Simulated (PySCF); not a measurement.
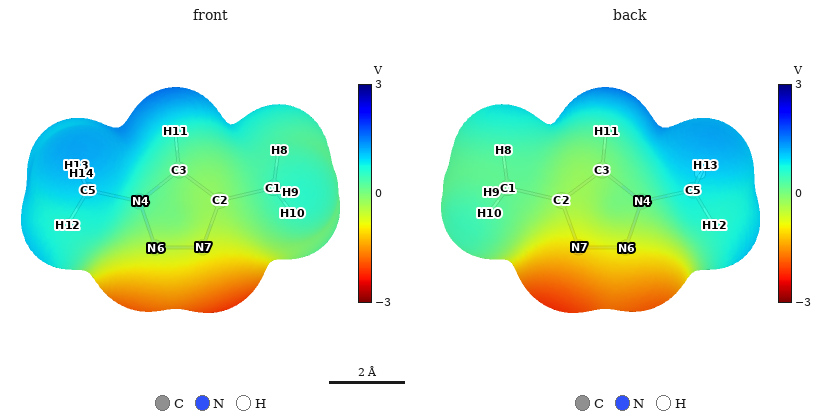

C4H7N3. The molecular electrostatic potential painted on the density surface at 0.002 e/bohr³, seen from the front and from behind; the colour scale runs from red (negative) to blue (positive).

Geometry: GFN2-xTB.

Method: B3LYP/def2-SVPD, SCF density, gas phase (PySCF 2.14.0).

```xyz
14

C     2.5172    0.1407    0.1633
C     1.0868   -0.1316   -0.1259
C    -0.0508    0.4471    0.3994
N    -1.0729   -0.2005   -0.2077
C    -2.4812   -0.0067   -0.0354
N    -0.5918   -1.1093   -1.0451
N     0.6861   -1.0765   -1.0042
H     2.6495    1.1654    0.5028
H     2.8765   -0.5335    0.9408
H     3.1086   -0.0308   -0.7321
H    -0.2026    1.2280    1.1143
H    -2.9931   -0.7106   -0.6888
H    -2.7632    1.0128   -0.3039
H    -2.7698   -0.1949    1.0003
```

Q: Where is the surface potential most negative and most positive?

A: The most negative region (about −2.1 V) lies over N7, the most positive (about +1.5 V) over H11. N7 is a likely acceptor of a hydrogen bond.

Time and hardware: the TDDFT B3LYP/def2-SVPD run behind this (14 atoms in its input) took 30 s (wall time) on one thread of Arm Neoverse V2, with a peak memory of 0.82 GiB. The host was shared with other jobs, which can slow a run.
